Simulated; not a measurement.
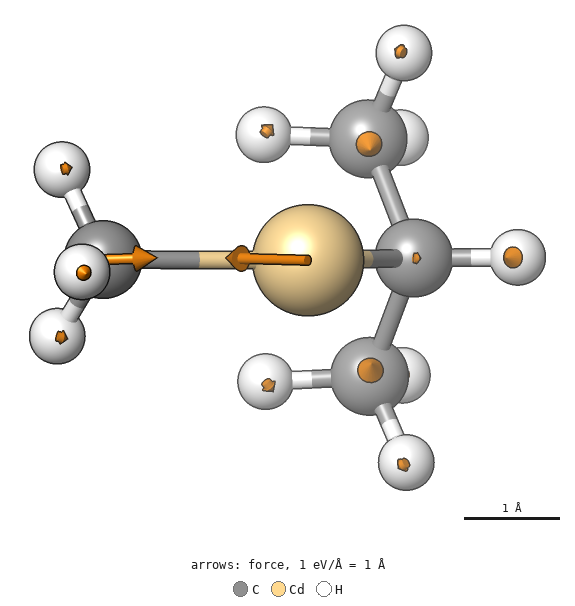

Starting geometry of C4H10Cd with the computed forces as orange arrows. The picture is a ball-and-stick view, seen from a free direction.

The start comes from GFN2-xTB.

The calculation used RKS PBE0-D4/def2-TZVP.

Input
```yaml
crystal:
  periodic: [false, false, false]
  atoms:
    - {symbol: C, position_ang: [-1.848420, 1.067630, 2.050470]}
    - {symbol: Cd, position_ang: [-1.441350, 0.694860, -0.113980]}
    - {symbol: C, position_ang: [0.243930, -0.227020, -1.255490]}
    - {symbol: C, position_ang: [0.387090, -1.638520, -0.685750]}
    - {symbol: C, position_ang: [1.474690, 0.607360, -0.899860]}
    - {symbol: H, position_ang: [-1.936110, 0.100770, 2.551410]}
    - {symbol: H, position_ang: [-0.979970, 1.589380, 2.459190]}
    - {symbol: H, position_ang: [-2.736510, 1.650620, 2.276960]}
    - {symbol: H, position_ang: [0.166370, -0.293500, -2.346070]}
    - {symbol: H, position_ang: [0.436260, -1.614730, 0.411010]}
    - {symbol: H, position_ang: [1.305980, -2.117190, -1.042440]}
    - {symbol: H, position_ang: [-0.454140, -2.270950, -0.984330]}
    - {symbol: H, position_ang: [1.570390, 0.718640, 0.188010]}
    - {symbol: H, position_ang: [2.392730, 0.130360, -1.259790]}
    - {symbol: H, position_ang: [1.419070, 1.602310, -1.349340]}
basis:
  gaussian: {orbitals: def2-TZVP}
hamiltonian: {xc: pbe0, dispersion: d4}
relax: {f_tol: 0.005, max_steps: 150}
```

Launched with:
```bash
dft run in.yaml --threads 2 --pin off --events-out ev --progress --plain --max-ram 22528MiB --backend cuda --devices 0, --max-vram 18GiB
```

### What follows when this structure is relaxed?

It isn't relaxed: the largest force vector, on Cd2, is 1.22 eV/Å. The final displacements follow the starting forces only in part (cosine between the two patterns 0.33). The atom that moves furthest after the best rigid fit is Cd2 (0.93 Å). By element the largest moves are Cd 0.93 Å, H 0.83 Å, C 0.39 Å. Among the contacts that change: C1–Cd2 2.234 → 2.119 Å, Cd2–C3 2.235 → 2.144 Å, C3–C4 1.529 → 1.524 Å. Among the angles between lasting bonds that change: C1–Cd2–C3 134.5° → 180.0°, Cd2–C3–H9 118.7° → 105.0°, Cd2–C3–C4 105.1° → 112.2°. Over 10 accepted moves (11 points after the start) the energy falls by 54.0 kJ/mol. Largest force component: 0.86 eV/Å at the start, 0.00051 eV/Å at the end. The line search rejected the trial step at point 7 of the run, counted from 0.

The PBE0-D4/def2-TZVP relaxation behind this (15 atoms in its input) took 20 s of wall time on one NVIDIA H100 GPU, with 2 threads of AMD EPYC 7R13. The host and GPU were shared, and the program was a development build.
